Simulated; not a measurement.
# The V2CO2 MXene monolayer under a gate

Wanted: Fermi level and gate voltage of the V2CO2 MXene monolayer as it is charged.

Main program and level: unnamed code; plane-wave DFT, PBE-D3(BJ), built-in PAW.

### Step 1. Starting point

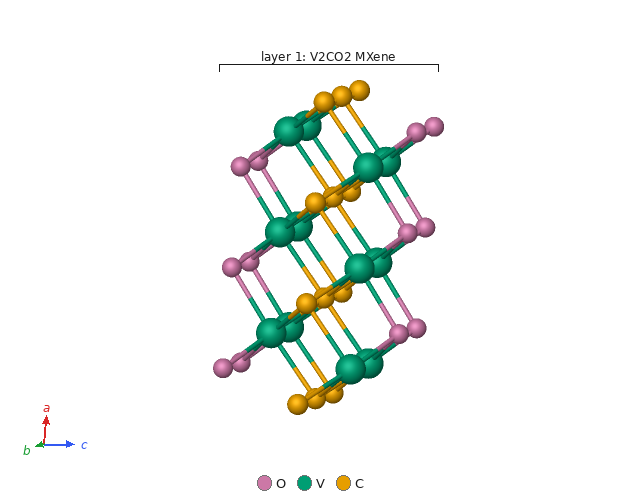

Start, viewed from the side, with the c axis across the page; oxygen pink, vanadium teal, carbon orange. 3×2×1 cells are drawn. Some periodic images of atoms are drawn too.

The cell holds 5 atoms: 2 O, 2 V and 1 C. Its edges and angles: a = 3.012 Å, b = 3.012 Å, c = 39.998 Å, α = 90.0°, β = 90.0°, γ = 120.0°. Vacuum lies along c.

### Step 2. Relaxing the slab

The starting cell is a guess, so the in-plane lattice and the atoms are relaxed first, with the slab cut off from its images along the normal.

Input file input.yaml:

```yaml
crystal:
  lattice:
    - [3.012152, 0.0, 0.0]
    - [-1.506076, 2.6086001521, 0.0]
    - [0.0, 0.0, 39.9983650771]
  atoms:
    - { symbol: O, position: [0.3333333333, 0.6666666667, 0.4437681382] }
    - { symbol: V, position: [0.6666666667, 0.3333333333, 0.4702859123], spin: 2.0 }
    - { symbol: C, position: [0.0, 0.0, 0.5] }
    - { symbol: V, position: [0.3333333333, 0.6666666667, 0.5297140877], spin: 2.0 }
    - { symbol: O, position: [0.6666666667, 0.3333333333, 0.5562318618] }
  periodic: [true, true, false]
magnetization:
  spin_polarized: true
kpoints:
  mp_grid: { grid: [12, 12, 1] }
hamiltonian:
  xc: pbe
  dispersion: d3bj
scf:
  occupations: { method: fermi_dirac, width: 0.05 }
  convergence: { dr2_threshold: 1.0e-09 }
relax:
  f_tol: 0.004
  max_steps: 90
  cell: {}
output:
  write_potential: true
  write_density: true
  volumetric_format: npy
```

Launch:

```console
$ dft run input.yaml --threads 4 --pin off --max-ram 12288MiB --backend cpu --events-out ev --progress --plain --runs-dir out
```

Numbers of over 12 decimals in the logs are rounded to 6 here.

The log of the run:

```text
Warning: relax.cell: scf.convergence.dr2_threshold = 1e-9 eV is looser than the 2.37865765782e-10 eV advised for a relaxation that steers and ends on the stress (1e-10 eV for each atom of the cell: 5, times the square of relax.cell.stress_2d_tol = 0.05 N/m over 14.5 Å (the atoms' height at the walk's start and 5 Å past either face), 3.449e-2 GPa, over a crystal's default 0.05). What an SCF threshold leaves in a stress goes as its square root, and in the free energy as the threshold itself, and one threshold admits the most on a small cell: [figures from the program's tests cut] Set scf.convergence.dr2_threshold to 2.37865765782e-10 eV or tighter. [rest of the remark cut]
Engine: dft, aarch64-unknown-linux-gnu
Pseudopotentials: kind: paw
Pseudopotential: O, paw, valence charge 6, recommended cutoff 420 eV (normal), O.paw
Pseudopotential: V, paw, valence charge 13, recommended cutoff 420 eV (normal), V.paw
Pseudopotential: C, paw, valence charge 4, recommended cutoff 420 eV (normal), C.paw
Functional definition: PBE
  parameter kappa = 0.804
  parameter beta = 0.066725
  exchange = pbe_x(kappa = kappa, mu = beta*pi^2/3)
  correlation = pbe_c(beta = beta)
Crystal: 5 atoms, lattice volume = 314.287 Å³
Basis set: ecut = 420 eV, 5953 PW (Γ), exchange–correlation on 48×48×540 points (8 copies of the dense FFT grid, shifted against one another)
Bands: 28, of which v1, the nominal top of the filled ones, is band 21 counted from 1 (20 counted from 0)
Symmetry: 12 space group operations
Space group: P-3m1 (ITA 164), of the structure as read, at distance tolerance 6.8e-5 Å
Magnetic group: BNS 164.85 (UNI 1315), of the structure as read, at distance tolerance 6.8e-5 Å
k-points: 19 of 144
Non-local potential: O, projectors of the file, l = 0: 2, l = 1: 2, l = 2: 1
Non-local potential: V, projectors of the file, l = 0: 3, l = 1: 2, l = 2: 3, l = 3: 1
Non-local potential: C, projectors of the file, l = 0: 2, l = 1: 2, l = 2: 1
PAW form: soft (Blöchl's): semilocal exchange-correlation on the pseudo side does not see the compensation charge
PAW one-centre angular grid: O, 110 points (default); XC on 64 Gauss nodes
PAW one-centre angular grid: V, 590 points (default); XC on 64 Gauss nodes
PAW one-centre angular grid: C, 110 points (default); XC on 64 Gauss nodes
Initial density: superposition of atomic densities (neutral atoms: chi_scale 0, normalization atom)
Starting moments: Σ|m| = 4 μB on 2 of 5 sites
Initial wavefunctions: pseudopotential atomic-orbital guess
Functional: x = pbe(κ = 0.804, μ = 0.219515), c = pbe(β = 0.066725)
SCF iter   1: F=—  HF=-7219.207748 eV  |F-HF|=—  |Δ(HF+E_count)|=         —  Δρ=5.84e-2 (↑5.84e-2 ↓3.60e-2)  dr2=2.73e1  dr2_m=1.45e0  M=1.864 μB ∫|m|=2.252 μB  β_m=0.30  ethr=3.10e-3  ⟨swp⟩=15.1  Hψ=7806  notcnv=0
Mixer restart at iter 1: flushing history
preconditioner: auto → LDOS  [metal: Δε(μ)=0.010 eV  Ē_g=9.829 eV  σ=0.050 eV  W_gap=0.05  n_scr=24 (ndim 8)  ℏωp=10.7 eV  f_vac=0.803  D(μ)=2.61/eV (n_scr^D=14)]
spin=Collinear: LDOS preconditioning applied to the charge; magnetization (m = ρ↑ − ρ↓) channel mixes plain (no charge-response kernel on spin).
SCF iter   2: F=—  HF=-7214.542439 eV  |F-HF|=—  |Δ(HF+E_count)|=    4.67e0  Δρ=3.09e-2 (↑3.09e-2 ↓1.80e-2)  dr2=6.79e0  dr2_m=5.78e-1  M=1.835 μB ∫|m|=2.324 μB  β_m=0.45  ethr=3.10e-3  ⟨swp⟩=4.8  Hψ=3168  notcnv=0  defer=25
SCF iter   3: F=—  HF=-7213.162998 eV  |F-HF|=—  |Δ(HF+E_count)|=    1.38e0  Δρ=7.65e-3 (↑6.77e-3 ↓7.65e-3)  dr2=8.44e-2  dr2_m=9.73e-2  M=1.610 μB ∫|m|=2.175 μB  β_m=0.68  ethr=3.10e-3  ⟨swp⟩=4.3  Hψ=3095  notcnv=0  defer=25
SCF iter   4: F=—  HF=-7213.946109 eV  |F-HF|=—  |Δ(HF+E_count)|=         —  Δρ=2.14e-2 (↑2.14e-2 ↓1.61e-2)  dr2=1.01e-1  dr2_m=1.00e0  M=0.133 μB ∫|m|=0.480 μB  β_m=1.00  ethr=2.01e-4  ⟨swp⟩=3.8  Hψ=3015  notcnv=0  defer=20  κ⁻¹=1.5e-3(r=2)
SCF iter   5: F=—  HF=-7213.634370 eV  |F-HF|=—  |Δ(HF+E_count)|=   3.12e-1  Δρ=4.17e-3 (↑4.17e-3 ↓1.85e-3)  dr2=7.69e-2  dr2_m=1.41e-2  M=0.055 μB ∫|m|=0.191 μB  β_m=0.68  ethr=1.19e-4  ⟨swp⟩=3.8  Hψ=2823  notcnv=0  defer=16
SCF iter   6: F=—  HF=-7213.652867 eV  |F-HF|=—  |Δ(HF+E_count)|=   1.85e-2  Δρ=1.48e-3 (↑1.48e-3 ↓1.28e-3)  dr2=4.06e-3  dr2_m=5.12e-3  M=0.032 μB ∫|m|=0.117 μB  β_m=0.84  ethr=1.19e-4  ⟨swp⟩=4.2  Hψ=2611  notcnv=0  defer=1
SCF iter   7: F=—  HF=-7213.655466 eV  |F-HF|=—  |Δ(HF+E_count)|=   2.60e-3  Δρ=5.83e-4 (↑5.83e-4 ↓5.65e-4)  dr2=3.15e-3  dr2_m=6.59e-4  M=0.012 μB ∫|m|=0.042 μB  β_m=0.90  ethr=9.67e-6  ⟨swp⟩=3.7  Hψ=2498  notcnv=0
SCF iter   8: F=—  HF=-7213.655372 eV  |F-HF|=—  |Δ(HF+E_count)|=   9.40e-5  Δρ=3.79e-4 (↑3.70e-4 ↓3.79e-4)  dr2=2.49e-3  dr2_m=2.15e-5  M=0.002 μB ∫|m|=0.009 μB  β_m=0.75  ethr=7.50e-6  ⟨swp⟩=3.1  Hψ=2174  notcnv=0
SCF iter   9: F=—  HF=-7213.655364 eV  |F-HF|=—  |Δ(HF+E_count)|=   7.88e-6  Δρ=6.58e-5 (↑6.58e-5 ↓4.93e-5)  dr2=1.78e-5  dr2_m=4.57e-6  M=0.000 μB ∫|m|=0.003 μB  β_m=0.76  ethr=5.93e-6  ⟨swp⟩=2.9  Hψ=1793  notcnv=0
SCF iter  10: F=—  HF=-7213.655354 eV  |F-HF|=—  |Δ(HF+E_count)|=   1.07e-5  Δρ=5.66e-5 (↑2.70e-5 ↓5.66e-5)  dr2=1.43e-5  dr2_m=2.17e-6  M=0.001 μB ∫|m|=0.003 μB  β_m=0.76  ethr=4.24e-8  ⟨swp⟩=3.6  Hψ=2572  notcnv=0
SCF iter  11: F=—  HF=-7213.655352 eV  |F-HF|=—  |Δ(HF+E_count)|=   1.97e-6  Δρ=1.20e-5 (↑1.20e-5 ↓7.45e-6)  dr2=1.65e-6  dr2_m=1.33e-7  M=0.000 μB ∫|m|=0.000 μB  β_m=0.74  ethr=3.40e-8  ⟨swp⟩=3.3  Hψ=2191  notcnv=0
SCF iter  12: F=—  HF=-7213.655352 eV  |F-HF|=—  |Δ(HF+E_count)|=   4.53e-7  Δρ=4.32e-6 (↑3.97e-6 ↓4.32e-6)  dr2=2.02e-7  dr2_m=2.40e-8  M=0.000 μB ∫|m|=0.000 μB  β_m=0.74  ethr=3.93e-9  ⟨swp⟩=2.9  Hψ=1884  notcnv=0
SCF iter  13: F=—  HF=-7213.655352 eV  |F-HF|=—  |Δ(HF+E_count)|=   7.25e-8  Δρ=1.33e-6 (↑1.33e-6 ↓1.16e-6)  dr2=1.52e-8  dr2_m=9.86e-10  M=0.000 μB ∫|m|=0.000 μB  β_m=0.83  ethr=4.81e-10  ⟨swp⟩=3.3  Hψ=2013  notcnv=0
SCF iter  14: F=—  HF=-7213.655352 eV  |F-HF|=—  |Δ(HF+E_count)|=   3.87e-8  Δρ=2.78e-7 (↑2.78e-7 ↓2.59e-7)  dr2=3.13e-10  dr2_m=7.54e-11  M=0.000 μB ∫|m|=0.000 μB  β_m=0.75  ethr=3.63e-11  ⟨swp⟩=3.4  Hψ=2390  notcnv=0
SCF iter  15: F=-7213.655352 eV  HF=-7213.655352 eV  |F-HF|=4.10e-10  |Δ(HF+E_count)|=  7.15e-10  Δρ=8.64e-8 (↑8.64e-8 ↓6.02e-8)  dr2=1.01e-11  dr2_m=1.23e-11  M=0.000 μB ∫|m|=0.000 μB  ethr=1.00e-12  ⟨swp⟩=7.5  Hψ=7847  notcnv=0
[...]
relax step   6: F+E_penalty+E_count = -7214.15672378 eV  Δ(F+E_penalty+E_count) = +1.083e-2 eV  max|allowed force component| = 2.685e-3 eV/Å  Δτ_max = 0.0000 Å  P = -0.297 N/m  Ω = 287.048 Å³  fix = [c, alpha, beta]  reactions: c -0.000 N/m  stress off target by 2.97e-1 N/m on what of the cell is left free  SCF on the basis re-selected at this cell (its energy is not comparable with the rows above)  (7 SCF iters)
[...]
relax step   7: F+E_penalty+E_count = -7214.15710122 eV  Δ(F+E_penalty+E_count) = -3.774e-4 eV  max|allowed force component| = 9.302e-3 eV/Å  Δτ_max = 0.0012 Å  P = -0.045 N/m  Ω = 286.658 Å³  energy of the carried Pulay correction = +2.714e-4 eV  fix = [c, alpha, beta]  reactions: c -0.000 N/m  (8 SCF iters, accepted)
[...]
relax step   8: F+E_penalty+E_count = -7214.15715911 eV  Δ(F+E_penalty+E_count) = -5.788e-5 eV  max|allowed force component| = 7.019e-5 eV/Å  Δτ_max = 0.0005 Å  P = -0.001 N/m  Ω = 286.585 Å³  energy of the carried Pulay correction = +3.228e-4 eV  fix = [c, alpha, beta]  reactions: c -0.000 N/m  (7 SCF iters, accepted)
iter 1 solved again at ethr=4.84e-8 eV; its pass at ethr=3.10e-3 eV (dr2=2.03e-5 eV) is discarded
SCF iter   1: F=—  HF=-7214.156781 eV  |F-HF|=—  |Δ(HF+E_count)|=         —  Δρ=3.01e-6 (↑3.01e-6 ↓3.00e-6)  dr2=2.20e-8  dr2_m=1.69e-11  M=0.000 μB ∫|m|=0.000 μB  β_m=0.65  ethr=4.84e-8  ⟨swp⟩=7.2  Hψ=13476  notcnv=0
preconditioner: auto → Resta (q_TF=auto, 1.981 Å⁻¹)  ε∞=2.7  [insulator: Δε(μ)=0.128 eV  Ē_g=8.578 eV  σ=0.050 eV  W_gap=0.50  n_scr=24 (ndim 8)  ℏωp=11.2 eV  f_vac=0.817  D(μ)=1.77/eV (n_scr^D=12)  ε∞_Penn≈2.7  vacuum switching on, ρ_ref=5.3e-3 e/Å³]
spin=Collinear: Resta preconditioning applied to the charge; magnetization (m = ρ↑ − ρ↓) channel mixes plain (no charge-response kernel on spin).
SCF iter   2: F=—  HF=-7214.156809 eV  |F-HF|=—  |Δ(HF+E_count)|=   2.74e-5  Δρ=1.19e-6 (↑1.16e-6 ↓1.19e-6)  dr2=5.05e-9  dr2_m=7.35e-12  M=0.000 μB ∫|m|=0.000 μB  β_m=0.55  ethr=5.25e-11  ⟨swp⟩=4.7  Hψ=3238  notcnv=0
SCF iter   3: F=—  HF=-7214.156809 eV  |F-HF|=—  |Δ(HF+E_count)|=   6.86e-9  Δρ=6.00e-7 (↑6.00e-7 ↓5.98e-7)  dr2=1.92e-9  dr2_m=3.77e-12  M=0.000 μB ∫|m|=0.000 μB  β_m=0.56  ethr=1.20e-11  ⟨swp⟩=3.3  Hψ=2096  notcnv=0
SCF iter   4: F=—  HF=-7214.156809 eV  |F-HF|=—  |Δ(HF+E_count)|=   2.12e-9  Δρ=2.39e-7 (↑2.27e-7 ↓2.39e-7)  dr2=1.03e-9  dr2_m=1.21e-12  M=0.000 μB ∫|m|=0.000 μB  β_m=0.54  ethr=4.58e-12  ⟨swp⟩=3.0  Hψ=2087  notcnv=0
SCF iter   5: F=—  HF=-7214.156809 eV  |F-HF|=—  |Δ(HF+E_count)|=  4.44e-10  Δρ=1.67e-7 (↑1.47e-7 ↓1.67e-7)  dr2=4.38e-10  dr2_m=5.38e-13  M=0.000 μB ∫|m|=0.000 μB  β_m=0.58  ethr=2.45e-12  ⟨swp⟩=2.3  Hψ=1314  notcnv=0
SCF iter   6: F=-7214.156809 eV  HF=-7214.156809 eV  |F-HF|=5.62e-10  |Δ(HF+E_count)|=  6.24e-10  Δρ=2.06e-7 (↑1.94e-7 ↓2.06e-7)  dr2=7.02e-10  dr2_m=1.13e-13  M=0.000 μB ∫|m|=0.000 μB  ethr=1.04e-12  ⟨swp⟩=11.0  Hψ=8215  notcnv=0
the starting moments were not kept: the SCF closed with an absolute magnetisation of 8.3e-7 μB, where they sum to 4 μB in size (2 sites). That is at most 0.1 of that sum. Measured as dr2_m measures the in/out step, that magnetisation stands 1.7e-13 eV from none, at or under the dr2_threshold of 1.0e-9 eV: it is no larger than a step whose dr2_m would equal this threshold.
SCF 9 converged in 6 iterations: F = -7214.156809 eV  dr2 = 7.02e-10
relax step   9: F+E_penalty+E_count = -7214.15680887 eV  Δ(F+E_penalty+E_count) = +3.502e-4 eV  max|allowed force component| = 1.220e-4 eV/Å  Δτ_max = 0.0000 Å  P = -0.007 N/m  Ω = 286.585 Å³  fix = [c, alpha, beta]  reactions: c -0.000 N/m  stress off target by 6.97e-3 N/m on what of the cell is left free  SCF on the basis re-selected at this cell (its energy is not comparable with the rows above)  (6 SCF iters)
basis re-selected at this cell: Δ(F+E_penalty+E_count) = +3.502e-4 eV, ΔP = -0.006 N/m vs the last step (what re-selecting the basis moved, of the pressure what is left beyond the Pulay correction that the steps carried, after the strain that the cell walked since its last selection, with what the two solves' SCF thresholds leave and, on support functions, any second-order correction that the steps lacked; it is no m [...]
WARN: The output density's exchange-correlation potential varies sharply where the density is thin. Do not read a vacuum level from v_tot or v_xc, or from such a field of the output density. On a cell that repeats whose density bears no net charge and no dipole along the vacuum's axis use v_es (v_loc + v_h of the components); under efield.dipole_correction with no amplitude use v_es + v_field, which holds any externa [...]
SCF converged after 6 iterations
Magnetization: 0.0000 μB (21.0000 up, 21.0000 down)
Absolute magnetization: 0.0000 μB (∫|ρ↑−ρ↓|, with the PAW one-centre terms)
Spin contamination: 0.0000 ħ² per cell (⟨S²⟩ above its minimum at these occupations)
Per-site moments (μB) at R_I (Å): [(-4.919154989678955e-8, 0.804634), (2.2644029049146503e-7, 0.804634), (-1.1910565583184211e-7, 0.841485), (2.2644029045590185e-7, 0.804634), (-4.919154990939453e-8, 0.804634)]
Free energy (F): -7214.156809 eV
Harris-Foulkes:  -7214.156809 eV  (|F-HF|=5.62e-10)
Internal energy: -7214.142563 eV  (E = F + TS)
E sigma→0 (E₀):  -7214.149686 eV
Entropy (-TS):   -0.014246 eV (-2.849 meV/atom)
Fermi energy:    -6.598002 eV
--- Per-component energies (eV) ---
  E_band       = -1189.115069
  E_kinetic    = 1113.991013
  E_local      = -185206.346651  (includes V_loc(G=0)·N_el)
  E_nonlocal   = 23.424630
  E_hartree    = 91963.162521
  E_xc         = -458.776002
  E_vxc        = -581.674779  (∫ρ·V_xc dr)
  E_paw        = -2635.197103  (= ΣΔE_a)
  E_vpaw       = -464.835878  (= ΣTr[D̂ρ^β])
  E_aug_tail   = 0.005410  (compensation charges beyond the density's cutoff)
  E_ewald      = 87986.792723
  E_disp       = -1.199103  (pairwise vdW)
  E_smearing   = -0.014246  (= −TS)
  E_closure    = -0.000000  (closes the sum)
  Σ components = -7214.156809   (vs F -7214.156809, Δ=0.00e0)
--- Forces (eV/Å), atoms counted from 1 ---
  atom   1  O      0.00000000     0.00000000     0.00000411
  atom   2  V     -0.00000000    -0.00000000    -0.00012195
  atom   3  C      0.00000000    -0.00000000     0.00000000
  atom   4  V      0.00000000     0.00000000     0.00012195
  atom   5  O      0.00000000    -0.00000000    -0.00000411
  max |Σ_I F_I| component: 1.85e-17 eV/Å
--- 2D stress c σ (N/m, compression-positive) ---
       -0.006972      -0.000000       0.000000
       -0.000000      -0.006972      -0.000000
        0.000000      -0.000000      -0.000000
  P = ½ c Tr σ = -0.0070 N/m
--- Band table (eV; the first three rows and the last of 38) ---
  k-point 0 ↑: bands = [... 17 lower, -8.1738, -7.4598, -7.4598, -7.3283, -7.3283, -6.2819, -6.2439, -6.2439, ... 3 higher]
  k-point 1 ↑: bands = [... 17 lower, -8.4010, -8.1446, -8.0426, -7.0195, -6.7316, -6.2382, -6.1430, -5.9849, ... 3 higher]
  k-point 2 ↑: bands = [... 17 lower, -9.6524, -8.7635, -8.1524, -7.1423, -6.5034, -5.9971, -5.6699, -5.5785, ... 3 higher]
  k-point 18 ↓: bands = [... 17 lower, -10.7693, -10.1381, -10.1381, -6.3503, -6.0905, -6.0905, -5.0038, -5.0038, ... 3 higher]
  the weakly bound empty levels are not read free of the cell's end (no_gap_told)
--- Relaxed structure (7 steps of the walk, 7 accepted, 2 SCFs on fresh bases) ---
  F+E_penalty+E_count = -7214.15680887 eV   max|allowed force component| = 1.220e-4 eV/Å   (the final SCF, on the basis selected at the relaxed cell)
  cell:  # Å, volume = 286.5846 Å³
    - [2.876338, 0.0, 0]
    - [-1.438169, 2.490982, 0]
    - [0, 0, 39.9983650771]
  atoms:
    - { symbol: O, position: [0.333333, 0.666667, 0.444796] }
    - { symbol: V, position: [0.666667, 0.333333, 0.470380] }
    - { symbol: C, position: [0, 0, 0.5] }
    - { symbol: V, position: [0.333333, 0.666667, 0.529620] }
    - { symbol: O, position: [0.666667, 0.333333, 0.555204] }
```

It took 66 s on 4 threads of Arm Neoverse V1, shared host; peak memory 0.85 GiB; 4.3 min of CPU time.

Relaxation path:

```tsv
step	energy less that of the first step (eV)	largest force component (eV/Å)	volume (Å³)
1	0.0000	1.4027	314.29
2	-0.4471	0.7420	293.37
3	-0.5013	0.3228	286.48
4	-0.5123	0.0284	286.64
5	-0.5122	0.0032	287.05
6*	-0.5014	0.0027	287.05
7	-0.5017	0.0093	286.66
8	-0.5018	0.0001	286.58
9*	-0.5015	0.0001	286.58
```

Relaxation steps marked * repeat the geometry before them on a plane-wave basis chosen anew for their cell, so energy and pressure can jump there.

Forces are held to the 12 operations that the run works with; a distortion that breaks them can't arise in this run.

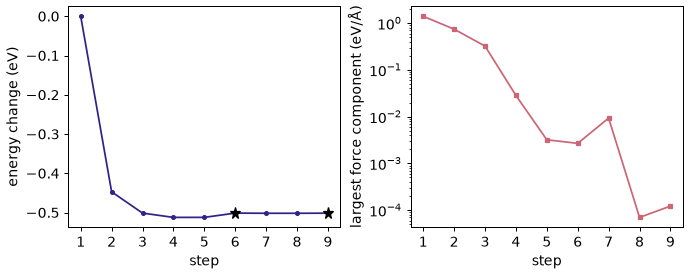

Energy and largest force along the relaxation. Stars mark steps on a basis chosen anew.

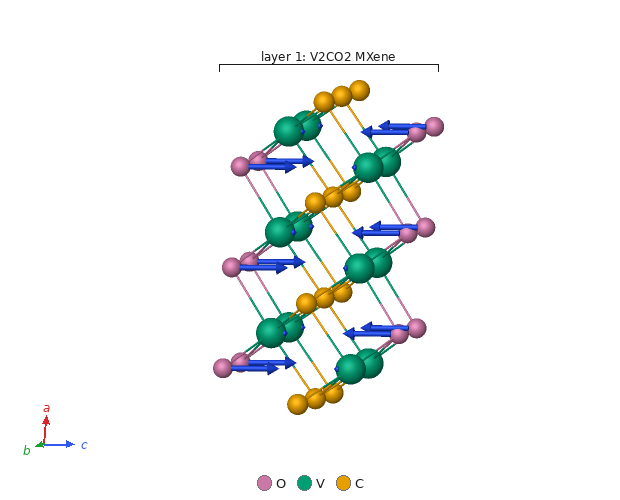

Displacements in the relaxation, exaggerated, measured against the changing cell; the longest in the cell stands for 0.04 Å. 3×2×1 cells are drawn. Some periodic images of atoms are drawn too.

```tsv
cell as run	before	after	change
a (Å)	3.012	2.876	-4.5 %
b (Å)	3.012	2.876	-4.5 %
```

The atoms that moved most (Å, along periodic axes as changes of fractional coordinates times the final cell, across vacuum about the mean position):

```tsv
atom	dx	dy	dz	length
O1	0.000	0.000	0.041	0.041
O5	0.000	0.000	-0.041	0.041
```

Final coordinates:

```xyz
5
Lattice="2.8763 0.0000 0.0000 -1.4382 2.4910 0.0000 0.0000 0.0000 39.9984" Properties=species:S:1:pos:R:3
O     0.0000    1.6607   17.7911
V     1.4382    0.8303   18.8144
C     0.0000    0.0000   19.9992
V     0.0000    1.6607   21.1840
O     1.4382    0.8303   22.2073
```

This step gave:

```yaml
energy_at_zero_smearing: -7214.1497 eV
```

The lattice constant a goes from 3.012 to 2.876 Å.

(Part 1 of 3 ends here.)

[Logs are printed without paths, hosts, clocks, repeated set-up lines and the standing remarks that a program may print on its own settings, such as how far it seeks lower states.]

[Hosts, paths, dates, database ids (printed as entryN), source tags and the programs' standing remarks are cut or masked in the printed files.]

[Maps of the electrostatic potential energy from the program leave out the sawtooth potential of an applied field or a dipole correction, so their vacuum need not be flat; planar profiles and work functions include it.]
